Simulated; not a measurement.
Input

```
crystal:
  periodic: [false, false, false]
  atoms:
    - { symbol: Sn, position_ang: [-0.030251, -0.035645, 0.329535] }
    - { symbol: H, position_ang: [0.526928, -0.058521, 1.947148] }
    - { symbol: Cl, position_ang: [2.326134, 0.086815, 0.050166] }
    - { symbol: O, position_ang: [-1.021718, 1.515946, -0.317871] }
    - { symbol: H, position_ang: [-1.37401, 1.406576, -1.212068] }
    - { symbol: Cl, position_ang: [-0.934884, -1.913771, -0.70001] }
basis:
  gaussian: { orbitals: def2-SVP }
hamiltonian:
  xc: cam_b3lyp
  dispersion: d4
relax:
  f_tol: 0.03
  max_steps: 50
output:
  orbitals: {}
```

Command:

```sh
dft run input.yaml --threads 2 --pin off --max-ram 3072MiB --backend cpu --events-out ev --progress --plain --runs-dir out
```

The fields are those of the run's last geometry, not of the input's.

Core potentials replace the inner electrons of Sn.

Level of theory: RKS CAM-B3LYP-D4/def2-SVP.

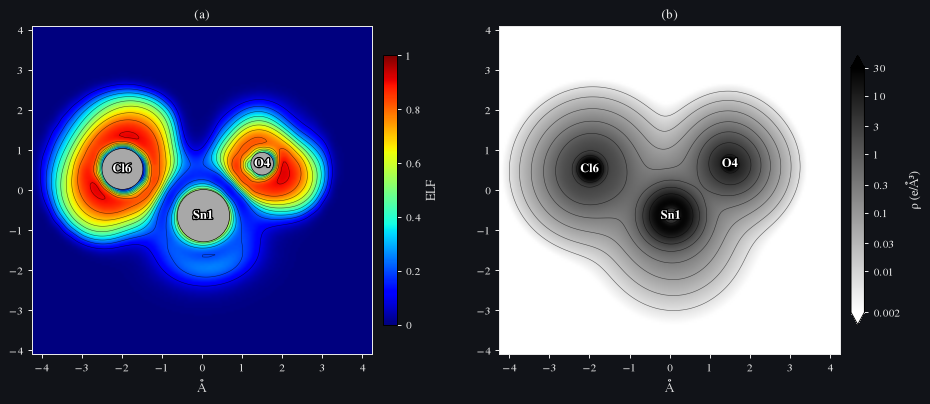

Cl₂H₂OSn. (a) ELF; (b) electron density on the plane of atoms O4, Sn1 and Cl6. Grey discs cover the atomic cores in the ELF map.

> What do the fields say about this system?

- The section cuts through Sn, O and Cl sites.
- Sn–O (1.96 Å): ρ at the midpoint is about 0.77 e/Å³; the ELF peaks at about 0.85 in the valence shell of O, 0.6 Å from its nucleus, and drops to about 0.15 between the two atoms.
- Sn–Cl (2.33 Å): ρ at the midpoint is about 0.56 e/Å³; the ELF peaks at about 0.80 in the valence shell of Cl, 0.8 Å from its nucleus, and drops to about 0.15 between the two atoms.
- The ELF also peaks beside Cl6 and O4, away from the bonds: lone-pair regions.

Cost: a run of the CAM-B3LYP-D4/def2-SVP relaxation behind this (6 atoms in its input) took 54 s (wall time) on 2 threads of Intel Xeon Platinum 8259CL (Skylake/Cascade Lake), with a peak memory of 0.25 GiB. The host was shared, and the program was a development build.
